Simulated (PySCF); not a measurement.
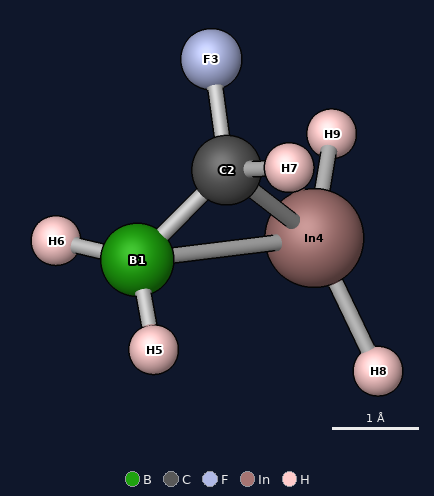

The input geometry (ball-and-stick view, seen at a tilt; atoms are numbered from 1 in the order of the input). Sticks mark near contacts. Bond lengths as drawn: B–C 1.50 Å, B–H 1.18 Å, B–In 2.72 Å, C–F 1.39 Å, C–H 1.09 Å, C–In 2.34 Å and H–In 1.74 to 1.76 Å.

**CH₅BFIn: excited-state calculation**

CH₅BFIn, computed with TDA (PBE0)/def2-SVP, RKS, core potentials def2-svp (PySCF 2.14.0).

The geometry comes from this level: GFN2-xTB.

Log
```
converged SCF energy = -355.554744134192
Final energy -355.55474413419245
Excitation energies (eV)
[3.84266302 4.53782188 5.79892307]

** Singlet excitation energies and oscillator strengths **
state   eV      nm      f
  1    3.8427    322.7   0.01512
  2    4.5378    273.2   0.00229
  3    5.7989    213.8   0.00121
```

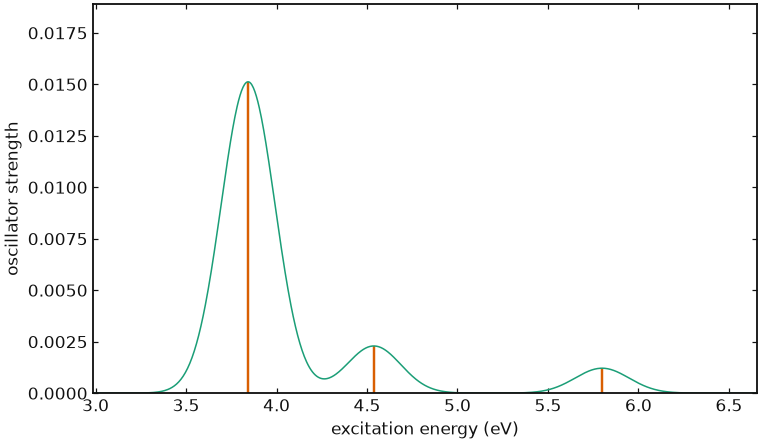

Computed excitations as sticks (degenerate states added up, dark ones marked on the axis), with a Gaussian envelope of 0.35 eV full width at half maximum, scaled to the tallest. Of the 3 states the lowest lies at 3.84 eV (f = 0.015); the strongest line is at 3.84 eV, or 323 nm (f = 0.015).

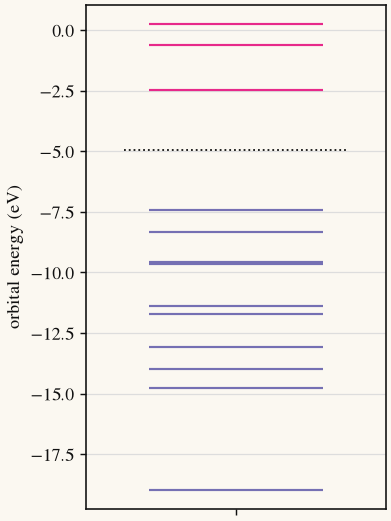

Orbital energies near the frontier; the dotted line parts filled from empty levels, and levels within 0.02 eV of each other stand side by side. Highest filled −7.41 eV, lowest empty −2.46 eV, 4.95 eV apart.

This output came from the following input.

Input (input.py)
```python
from pyscf import gto, dft, tdscf

system = gto.M(
    atom='geometry.xyz',
    verbose=3,
    ecp={'In': 'def2-svp'},
    basis='def2-svp',
    max_memory=1860,
    charge=0,
)

calc0 = dft.RKS(system, xc='pbe0')
calc0.conv_tol = 1e-10
calc0.grids.level = 5
calc0.kernel()
if not calc0.converged:
    calc0 = calc0.newton().run(calc0.mo_coeff, calc0.mo_occ)

energy = calc0.e_tot
print('Final energy', energy)

td = calc0.TDA()
td.nstates = 3
td.kernel()
td.analyze()
roots = td.e * 27.211386
osc = td.oscillator_strength()
print('state   eV      nm      f')
for i, (w, f) in enumerate(zip(roots, osc), 1):
    print('%3d %9.4f %8.1f %9.5f' % (i, w, 1239.842 / w, f))
```

File geometry.xyz
```
9

B      1.234840     0.361080    -0.502420
C     -0.168910     0.885610    -0.541530
F     -0.623570     1.818280     0.384450
In    -0.802050    -1.003160     0.683410
H      1.566650    -0.363430    -1.366270
H      1.952550     0.644000     0.383900
H     -0.800960     0.964690    -1.426450
H     -0.765270    -2.693650     0.204940
H     -1.593290    -0.613410     2.179970
```

Launched with:
```bash
OMP_NUM_THREADS=1 python input.py
```

Results in brief

- outcome: converged
- total energy: −355.554744 hartree
- basis functions: 93
- HOMO: −7.41 eV
- LUMO: −2.46 eV
- dipole moment: 1.65 D
- lowest excitation: 3.84 eV
- hardware: 1 thread of Arm Neoverse V1, 24 GiB of memory available, shared host
- wall time: 3.8 min
- peak memory: 0.72 GiB
